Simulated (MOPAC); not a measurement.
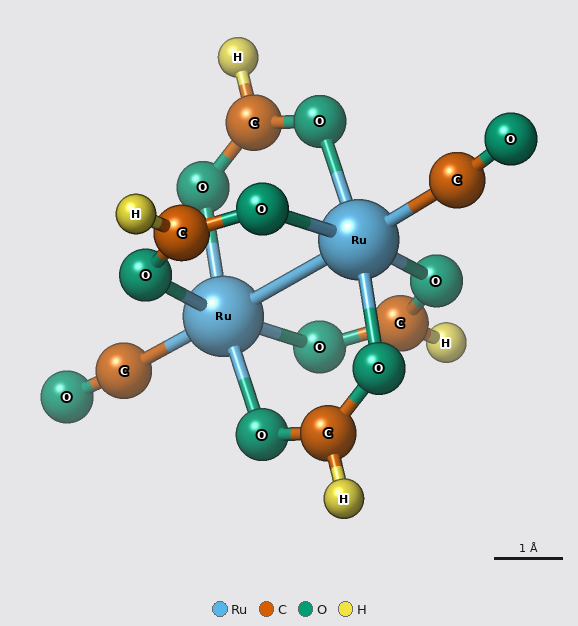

Fig. 1: The input geometry (ball-and-stick view, seen at a tilt). Sticks mark near contacts.

## Energy and gradient calculation of C₆H₄O₁₀Ru₂ (part 1 of 2)

The run: energy and gradient calculation of C₆H₄O₁₀Ru₂ (Ru2(O2CH)4(CO)2), multiplicity 3. Method and program: PM6-D3H4, unrestricted, dispersion D3H4 (MOPAC 23.2.5).

The geometry comes from this level: GFN2-xTB.

**Output**
```
MOPAC v23.2.5
PM6-D3H4 CALCULATION RESULTS

 *  PM6-D3H4   - CORRECT DISPERSION AND HYDROGEN BOND TERMS USING THE D3H4 METHOD
 *  TRIPLET    - SPIN STATE DEFINED AS A TRIPLET
 *  UHF        - UNRESTRICTED HARTREE-FOCK CALCULATION
 *  1SCF       - DO 1 SCF AND THEN STOP
 *  THREADS=1  - MULTI-THREADING NOT USED
 *  AUX        - OUTPUT AUXILIARY INFORMATION
 *  GRADIENTS  - ALL GRADIENTS TO BE PRINTED
 *  DISP       - PRINT DISPERSION AND HYDROGEN BOND ENERGIES
 *  BONDS      - FINAL BOND-ORDER MATRIX TO BE PRINTED
GRADIENTS TRIPLET UHF 1SCF BONDS DISP PM6-D3H4 AUX(PRECISION=6) T=10M THREADS=1
 Ru2(O2CH)4(CO)2

   ATOM   CHEMICAL          X               Y               Z
  NUMBER   SYMBOL      (ANGSTROMS)     (ANGSTROMS)     (ANGSTROMS)

     1      Ru          0.50796000  *  -0.57377000  *   1.04808000  *
     2       C          1.26798000  *  -1.35657000  *   2.63279000  *
     3       O          1.71203000  *  -1.71763000  *   3.60735000  *
     4      Ru         -0.52832000  *   0.54098000  *  -1.05654000  *
     5       C         -1.24336000  *   1.39948000  *  -2.62359000  *
     6       O         -1.55417000  *   1.97311000  *  -3.54635000  *
     7       O         -0.56945000  *  -2.28588000  *   0.45013000  *
     8       C         -1.27685000  *  -2.26662000  *  -0.57414000  *
     9       H         -1.80848000  *  -3.21259000  *  -0.81356000  *
    10       O         -1.46317000  *  -1.32400000  *  -1.36561000  *
    11       O          1.44427000  *   1.29260000  *   1.35800000  *
    12       C          1.25815000  *   2.23489000  *   0.56618000  *
    13       H          1.78774000  *   3.18149000  *   0.80687000  *
    14       O          0.54951000  *   2.25475000  *  -0.45720000  *
    15       O         -1.21163000  *   0.13907000  *   2.04405000  *
    16       C         -2.08441000  *   0.78130000  *   1.43078000  *
    17       H         -2.95548000  *   1.11327000  *   2.03552000  *
    18       O         -2.10460000  *   1.10127000  *   0.22810000  *
    19       O          2.08523000  *  -1.13357000  *  -0.23555000  *
    20       C          2.06308000  *  -0.81703000  *  -1.43905000  *
    21       H          2.93150000  *  -1.15364000  *  -2.04493000  *
    22       O          1.19247000  *  -0.17091000  *  -2.05134000  *

          CARTESIAN COORDINATES

    NO.       ATOM           X           Y           Z

     1        Ru          0.5080     -0.5738      1.0481
     2         C          1.2680     -1.3566      2.6328
     3         O          1.7120     -1.7176      3.6074
     4        Ru         -0.5283      0.5410     -1.0565
     5         C         -1.2434      1.3995     -2.6236
     6         O         -1.5542      1.9731     -3.5463
     7         O         -0.5695     -2.2859      0.4501
     8         C         -1.2769     -2.2666     -0.5741
     9         H         -1.8085     -3.2126     -0.8136
    10         O         -1.4632     -1.3240     -1.3656
    11         O          1.4443      1.2926      1.3580
    12         C          1.2582      2.2349      0.5662
    13         H          1.7877      3.1815      0.8069
    14         O          0.5495      2.2548     -0.4572
    15         O         -1.2116      0.1391      2.0440
    16         C         -2.0844      0.7813      1.4308
    17         H         -2.9555      1.1133      2.0355
    18         O         -2.1046      1.1013      0.2281
    19         O          2.0852     -1.1336     -0.2356
    20         C          2.0631     -0.8170     -1.4390
    21         H          2.9315     -1.1536     -2.0449
    22         O          1.1925     -0.1709     -2.0513

           Empirical Formula: C6 H4 O10 Ru2  =    22 atoms

      MOLECULAR POINT GROUP   :   C2v

 TRIPLET STATE CALCULATION

          UHF CALCULATION, NO. OF ALPHA ELECTRONS =   53
                           NO. OF BETA  ELECTRONS =   51

 -------------------------------------------------------------------------------
 GRADIENTS TRIPLET UHF 1SCF BONDS DISP PM6-D3H4 AUX(PRECISION=6) T=10M THREADS=1
 Ru2(O2CH)4(CO)2

     1SCF WAS SPECIFIED, SO BFGS WAS NOT USED
     SCF FIELD WAS ACHIEVED

                              PM6-D3H4 CALCULATION

          FINAL HEAT OF FORMATION =       -193.24471 KCAL/MOL =    -808.53585 KJ/MOL

          TOTAL ENERGY            =     -94292.16059 KCAL/MOL = ELECTRONIC ENERGY + CORE-CORE REPULSION
          ENERGY OF ATOMS         =      94103.94669 KCAL/MOL
                              SUM =       -188.21391 KCAL/MOL
          DISPERSION ENERGY       =         -5.03080 KCAL/MOL
                              SUM =       -193.24471 KCAL/MOL = FINAL HEAT OF FORMATION

          TOTAL ENERGY            =      -4088.89508 EV
          ELECTRONIC ENERGY       =     -23899.00226 EV
          CORE-CORE REPULSION     =      19810.10718 EV
          COSMO AREA              =        238.97 SQUARE ANGSTROMS
          COSMO VOLUME            =        276.77 CUBIC ANGSTROMS

          GRADIENT NORM           =        237.13026          =       50.55634 PER ATOM
          IONIZATION POTENTIAL    =          6.800567 EV
          ALPHA SOMO LUMO (EV)    =         -6.801 -1.343
          BETA  SOMO LUMO (EV)    =         -7.160 -2.746
          NO. OF ALPHA ELECTRONS  =         53
          NO. OF BETA  ELECTRONS  =         51
          MOLECULAR WEIGHT        =        438.2316         POINT GROUP:  C2v

          MOLECULAR DIMENSIONS (Angstroms)

            Atom       Atom       Distance
            O     6    O     3     8.68706
            H    13    H     9     7.51279
            H    17    H    21     7.51077

          SCF CALCULATIONS        =          1

          WALL-CLOCK TIME         =      0.102 SECONDS
          COMPUTATION TIME        =      0.097 SECONDS

          LARGEST ATOMIC GRADIENTS

          Atom     Label                     Cartesian Gradients           Cartesian Coordinates       |Gradient|
                                           X          Y          Z        X          Y          Z

             2       C                  28.304    -27.539     59.138    1.26798   -1.35657    2.63279     71.111
             5       C                 -25.007     32.771    -57.875   -1.24336    1.39948   -2.62359     71.055
             1      Ru                 -28.226     30.867    -56.633    0.50796   -0.57377    1.04808     70.405
             4      Ru                  28.776    -29.674     56.488   -0.52832    0.54098   -1.05654     69.997
             6       O                  19.680    -28.939     49.559   -1.55417    1.97311   -3.54635     60.670
             3       O                 -23.932     22.031    -50.996    1.71203   -1.71763    3.60735     60.487
            19       O                  -3.747     14.504    -49.356    2.08523   -1.13357   -0.23555     51.579
            18       O                   3.775    -14.606     49.295   -2.10460    1.10127    0.22810     51.552
            10       O                   9.861    -36.787     34.656   -1.46317   -1.32400   -1.36561     51.493
            11       O                  -9.445     37.258    -34.035    1.44427    1.29260    1.35800     51.340
             7       O                 -28.056      4.061    -42.800   -0.56945   -2.28588    0.45013     51.337
            22       O                  34.185    -26.245     27.642    1.19247   -0.17091   -2.05134     51.200
            15       O                 -34.207     26.158    -27.638   -1.21163    0.13907    2.04405     51.169
            14       O                  28.099     -3.252     42.625    0.54951    2.25475   -0.45720     51.157
            12       C                 -20.733    -38.115     -9.717    1.25815    2.23489    0.56618     44.464

       FINAL  POINT  AND  DERIVATIVES

   PARAMETER     ATOM    TYPE            VALUE        GRADIENT
      1          1 Ru    CARTESIAN X     0.507960    -28.226452  KCAL/ANGSTROM
      2          1 Ru    CARTESIAN Y    -0.573770     30.867013  KCAL/ANGSTROM
      3          1 Ru    CARTESIAN Z     1.048080    -56.633257  KCAL/ANGSTROM
      4          2  C    CARTESIAN X     1.267980     28.303925  KCAL/ANGSTROM
      5          2  C    CARTESIAN Y    -1.356570    -27.538894  KCAL/ANGSTROM
      6          2  C    CARTESIAN Z     2.632790     59.137526  KCAL/ANGSTROM
      7          3  O    CARTESIAN X     1.712030    -23.931717  KCAL/ANGSTROM
      8          3  O    CARTESIAN Y    -1.717630     22.031190  KCAL/ANGSTROM
      9          3  O    CARTESIAN Z     3.607350    -50.996088  KCAL/ANGSTROM
     10          4 Ru    CARTESIAN X    -0.528320     28.775716  KCAL/ANGSTROM
     11          4 Ru    CARTESIAN Y     0.540980    -29.674473  KCAL/ANGSTROM
     12          4 Ru    CARTESIAN Z    -1.056540     56.488337  KCAL/ANGSTROM
     13          5  C    CARTESIAN X    -1.243360    -25.007202  KCAL/ANGSTROM
     14          5  C    CARTESIAN Y     1.399480     32.770958  KCAL/ANGSTROM
     15          5  C    CARTESIAN Z    -2.623590    -57.874868  KCAL/ANGSTROM
     16          6  O    CARTESIAN X    -1.554170     19.679687  KCAL/ANGSTROM
     17          6  O    CARTESIAN Y     1.973110    -28.939320  KCAL/ANGSTROM
     18          6  O    CARTESIAN Z    -3.546350     49.558910  KCAL/ANGSTROM
     19          7  O    CARTESIAN X    -0.569450    -28.056153  KCAL/ANGSTROM
     20          7  O    CARTESIAN Y    -2.285880      4.061077  KCAL/ANGSTROM
     21          7  O    CARTESIAN Z     0.450130    -42.799651  KCAL/ANGSTROM
     22          8  C    CARTESIAN X    -1.276850     20.827869  KCAL/ANGSTROM
     23          8  C    CARTESIAN Y    -2.266620     37.468284  KCAL/ANGSTROM
     24          8  C    CARTESIAN Z    -0.574140      9.407199  KCAL/ANGSTROM
     25          9  H    CARTESIAN X    -1.808480     -0.862423  KCAL/ANGSTROM
     26          9  H    CARTESIAN Y    -3.212590     -1.640311  KCAL/ANGSTROM
     27          9  H    CARTESIAN Z    -0.813560     -0.453082  KCAL/ANGSTROM
     28         10  O    CARTESIAN X    -1.463170      9.860687  KCAL/ANGSTROM
     29         10  O    CARTESIAN Y    -1.324000    -36.786792  KCAL/ANGSTROM
     30         10  O    CARTESIAN Z    -1.365610     34.655886  KCAL/ANGSTROM
     31         11  O    CARTESIAN X     1.444270     -9.445467  KCAL/ANGSTROM
     32         11  O    CARTESIAN Y     1.292600     37.257521  KCAL/ANGSTROM
     33         11  O    CARTESIAN Z     1.358000    -34.035393  KCAL/ANGSTROM
     34         12  C    CARTESIAN X     1.258150    -20.733115  KCAL/ANGSTROM
     35         12  C    CARTESIAN Y     2.234890    -38.114632  KCAL/ANGSTROM
     36         12  C    CARTESIAN Z     0.566180     -9.716993  KCAL/ANGSTROM
     37         13  H    CARTESIAN X     1.787740      0.638540  KCAL/ANGSTROM
     38         13  H    CARTESIAN Y     3.181490      1.547221  KCAL/ANGSTROM
     39         13  H    CARTESIAN Z     0.806870      0.515702  KCAL/ANGSTROM
     40         14  O    CARTESIAN X     0.549510     28.098913  KCAL/ANGSTROM
     41         14  O    CARTESIAN Y     2.254750     -3.251713  KCAL/ANGSTROM
     42         14  O    CARTESIAN Z    -0.457200     42.625351  KCAL/ANGSTROM
     43         15  O    CARTESIAN X    -1.211630    -34.207264  KCAL/ANGSTROM
     44         15  O    CARTESIAN Y     0.139070     26.157903  KCAL/ANGSTROM
     45         15  O    CARTESIAN Z     2.044050    -27.637927  KCAL/ANGSTROM
     46         16  C    CARTESIAN X    -2.084410     34.487208  KCAL/ANGSTROM
     47         16  C    CARTESIAN Y     0.781300    -13.140421  KCAL/ANGSTROM
     48         16  C    CARTESIAN Z     1.430780    -24.354466  KCAL/ANGSTROM
     49         17  H    CARTESIAN X    -2.955480     -1.406167  KCAL/ANGSTROM
     50         17  H    CARTESIAN Y     1.113270      0.558171  KCAL/ANGSTROM
     51         17  H    CARTESIAN Z     2.035520      1.026141  KCAL/ANGSTROM
     52         18  O    CARTESIAN X    -2.104600      3.774936  KCAL/ANGSTROM
     53         18  O    CARTESIAN Y     1.101270    -14.606171  KCAL/ANGSTROM
     54         18  O    CARTESIAN Z     0.228100     49.294926  KCAL/ANGSTROM
     55         19  O    CARTESIAN X     2.085230     -3.746865  KCAL/ANGSTROM
     56         19  O    CARTESIAN Y    -1.133570     14.503903  KCAL/ANGSTROM
     57         19  O    CARTESIAN Z    -0.235550    -49.355525  KCAL/ANGSTROM
     58         20  C    CARTESIAN X     2.063080    -34.405424  KCAL/ANGSTROM
     59         20  C    CARTESIAN Y    -0.817030     13.285573  KCAL/ANGSTROM
     60         20  C    CARTESIAN Z    -1.439050     24.493814  KCAL/ANGSTROM
     61         21  H    CARTESIAN X     2.931500      1.395657  KCAL/ANGSTROM
     62         21  H    CARTESIAN Y    -1.153640     -0.570900  KCAL/ANGSTROM
     63         21  H    CARTESIAN Z    -2.044930     -0.988051  KCAL/ANGSTROM
     64         22  O    CARTESIAN X     1.192470     34.185114  KCAL/ANGSTROM
     65         22  O    CARTESIAN Y    -0.170910    -26.245188  KCAL/ANGSTROM
     66         22  O    CARTESIAN Z    -2.051340     27.641508  KCAL/ANGSTROM

   ATOM   CHEMICAL          X               Y               Z
  NUMBER   SYMBOL      (ANGSTROMS)     (ANGSTROMS)     (ANGSTROMS)

     1      Ru          0.50796000  *  -0.57377000  *   1.04808000  *
     2       C          1.26798000  *  -1.35657000  *   2.63279000  *
     3       O          1.71203000  *  -1.71763000  *   3.60735000  *
     4      Ru         -0.52832000  *   0.54098000  *  -1.05654000  *
     5       C         -1.24336000  *   1.39948000  *  -2.62359000  *
     6       O         -1.55417000  *   1.97311000  *  -3.54635000  *
     7       O         -0.56945000  *  -2.28588000  *   0.45013000  *
     8       C         -1.27685000  *  -2.26662000  *  -0.57414000  *
     9       H         -1.80848000  *  -3.21259000  *  -0.81356000  *
    10       O         -1.46317000  *  -1.32400000  *  -1.36561000  *
    11       O          1.44427000  *   1.29260000  *   1.35800000  *
    12       C          1.25815000  *   2.23489000  *   0.56618000  *
    13       H          1.78774000  *   3.18149000  *   0.80687000  *
    14       O          0.54951000  *   2.25475000  *  -0.45720000  *
    15       O         -1.21163000  *   0.13907000  *   2.04405000  *
    16       C         -2.08441000  *   0.78130000  *   1.43078000  *
    17       H         -2.95548000  *   1.11327000  *   2.03552000  *
    18       O         -2.10460000  *   1.10127000  *   0.22810000  *
    19       O          2.08523000  *  -1.13357000  *  -0.23555000  *
    20       C          2.06308000  *  -0.81703000  *  -1.43905000  *
    21       H          2.93150000  *  -1.15364000  *  -2.04493000  *
    22       O          1.19247000  *  -0.17091000  *  -2.05134000  *

                             CARTESIAN COORDINATES
```
